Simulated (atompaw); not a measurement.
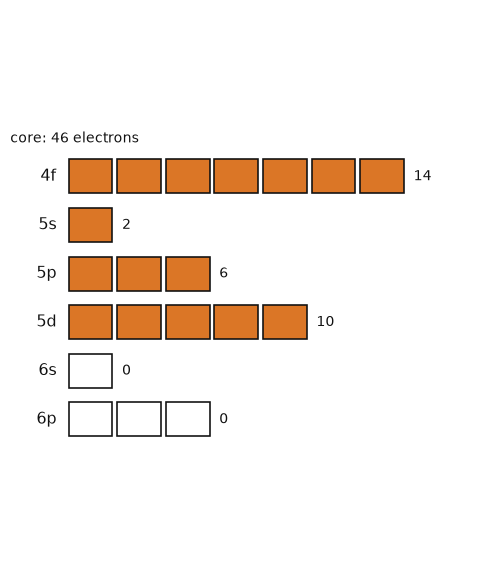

**Figure 1.** The valence shells of the reference configuration: a box for each of the 2l + 1 orbitals, shaded by the share of the shell that is filled, with the electron count at the right.

Pt: pseudopotential generation

Platinum (Pt, Z = 78), core [Kr] 4d10, reference valence 4f14 5s2 5p6 5d10 6s0 6p0, valence charge 32. Level asked for: PAW (atompaw) potential, LDA (PW92), scalar-relativistic, made with atompaw 4.2.0.5.

### Input
```
Pt 78
LDA-PW scalarrelativistic loggrid 2001 logderivrange -9 5 351
6 6 5 4 0 0
6 0 0
6 1 0
0 0 0
c
c
c
c
v
v
c
c
c
v
v
c
c
v
v
3
2.10 1.70 1.70 1.25
n
n
y
1.3
n
y
-3.7
n
custom rrkj vanderbiltortho sinc
bessel
1.45
2.10
1.45
2.10
2.10
2.10
0.65
0.65
```

The lines that ask for output files, and the closing END, are left off the end of the input.

Hardware: 1 CPU thread, shared host.

Command:
```bash
atompaw < Pt.input > Pt.log
```

### Log
```
 Completed calculations for Pt (AE)

 Exchange-correlation type: LDA, Perdew-Wang correlation

 Radial integration grid is logarithmic
 r0 =   8.7953405E-05 h =   6.8603656E-03   n =      2001 rmax =   8.0000000E+01

 Scalar relativistic calculation

 AEatom converged in  39 iterations
   nz     =  78.00
   delta  =       3.704755092658E-15

 All Electron Orbital energies:
  n  l      occupancy      energy
  1  0      2.0000000E+00 -5.7603299E+03
  2  0      2.0000000E+00 -1.0118785E+03
  3  0      2.0000000E+00 -2.3751938E+02
  4  0      2.0000000E+00 -5.0850105E+01
  5  0      2.0000000E+00 -7.3368713E+00
  6  0      0.0000000E+00 -3.8291706E-01
  2  1      6.0000000E+00 -8.7717506E+02
  3  1      6.0000000E+00 -1.9830199E+02
  4  1      6.0000000E+00 -3.7986067E+01
  5  1      6.0000000E+00 -3.9712142E+00
  6  1      0.0000000E+00 -4.7021792E-02
  3  2      1.0000000E+01 -1.5572518E+02
  4  2      1.0000000E+01 -2.2367802E+01
  5  2      1.0000000E+01 -3.4696960E-01
  4  3      1.4000000E+01 -5.0022042E+00

 Total energy
   Total                    :   -36806.47228885474033

 ---
 Completed calculations for Pt (SC)

 Exchange-correlation type: LDA, Perdew-Wang correlation

 Radial integration grid is logarithmic
 r0 =   8.7953405E-05 h =   6.8603656E-03   n =      2001 rmax =   8.0000000E+01

 Scalar relativistic calculation

 SCatom converged in   4 iterations
   nz     =  78.00
   delta  =       1.625199362892E-15

 Valence Electron Orbital energies:
  n  l      occupancy      energy
   5  0      2.0000000E+00 -7.3368713E+00
   6  0      0.0000000E+00 -3.8291706E-01
   5  1      6.0000000E+00 -3.9712142E+00
   6  1      0.0000000E+00 -4.7021792E-02
   5  2      1.0000000E+01 -3.4696960E-01
   4  3      1.4000000E+01 -5.0022042E+00

 Total energy
   Total                    :   -36806.47228874811117
   Valence                  :    -1654.13424234590047

 PAW parameters:
       lmax =            3
         rc =    2.1085326464504650
        irc =         1471
   rc_shape =    1.7045668984823259
    rc_vloc =    1.7045668984823259
    rc_core =    1.2517917785503430
   Vloc: truncated form - Vps(r)=A.sin(qr)/r for r<rc
   Projector type: RRKJ pseudization + Vanderbilt ortho.
   Sinc^2 compensation charge shape zeroed at   1.7046E+00

 Number of basis functions     8
 No.   n  nodes  l      Energy         Cp coeff         Occ
  1    5    4    0   -0.7336871E+01 -0.1692862E+00  0.2000000E+01
  2    6    5    0   -0.3829171E+00  0.3232947E+01  0.0000000E+00
  3    5    3    1   -0.3971214E+01 -0.5114148E+00  0.6000000E+01
  4    6    4    1   -0.4702179E-01 -0.3869859E+01  0.0000000E+00
  5    5    2    2   -0.3469696E+00 -0.3856410E+01  0.1000000E+02
  6  999    3    2    0.1300000E+01 -0.1226745E+00  0.0000000E+00
  7    4    0    3   -0.5002204E+01 -0.9873895E+00  0.1400000E+02
  8  999    1    3   -0.3700000E+01 -0.4778834E+02  0.0000000E+00

 Eigenvalues of overlap operator (in the basis of projectors):
    1       -5.34103432E-03
    2        6.70881430E-02
    3        2.20617995E-01
    4        1.91122978E+00
    5        1.43748418E+01
    6        2.40561673E+01
    7        4.99000036E+01
    8        6.47319115E+02

The overlap operator has at least one negative eigenvalue!
It might be not positive definite...
Program is stopping.
This probably means that your projectors are too similar
or that your PAW basis is incomplete.
Advice: try to change your input parameters (f.i. : reference energies).
```

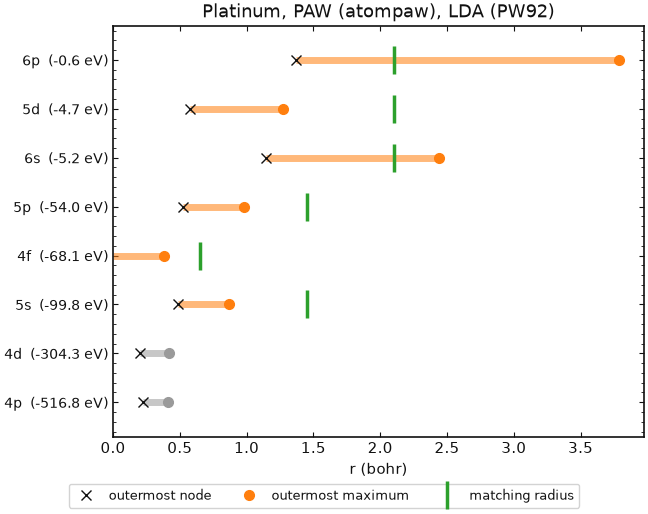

**Figure 2.** Outer shells of the all-electron reference atom: each bar runs from the outermost node (or the nucleus) to the outermost maximum of u(r); the tick is the radius chosen for the pseudo-wave. Shells without a tick have no pseudo-wave of their own. Levels, nodes and maxima are from ld1.x, scalar-relativistic.

- Radii against the shells: 5s: 1.45 bohr, outside the maximum; 4f: 0.65 bohr, outside the maximum; 5p: 1.45 bohr, outside the maximum; 6s: 2.10 bohr, between node and maximum; 5d: 2.10 bohr, outside the maximum; 6p: 2.10 bohr, between node and maximum.

### Outcome

| quantity | value |
| --- | --- |
| outcome | ended with an error |
| wall time | 17 s |

### What went wrong

The generator stopped with the message “atompaw: The overlap operator has at least one negative eigenvalue!”. In words: the overlap operator built from these waves and projectors is not positive definite.
